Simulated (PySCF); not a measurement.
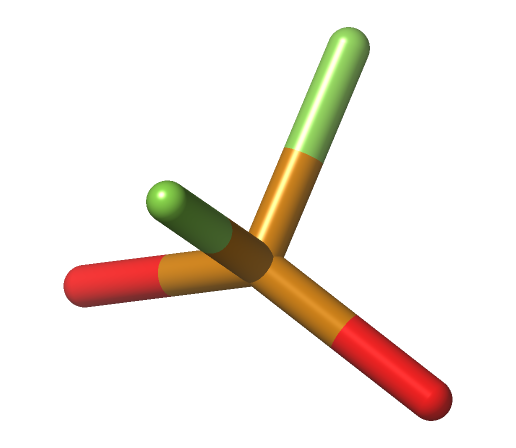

A stick model of a molecule. Every bond is drawn as one stick, whatever its order. Colours: tellurium orange, oxygen red, fluorine green.

Computed geometry: PBE0/def2-SVP with core potentials optimisation.

Which formula does it have?

Answer. TeO₂F₂, 5 atoms: 1 tellurium, 2 oxygen and 2 fluorine.

How many sets of symmetry-equivalent atoms are there?

Answer. 3: 1 Te, 2 O, 2 F.

What is the point group of this geometry?

Answer. C2v.

Count the bonded pairs by element.

Answer. 2 O–Te, 2 F–Te. Sticks follow a distance rule.

The calculation behind this (5 atoms in its input) took 51 s on 4 threads (processor not recorded).
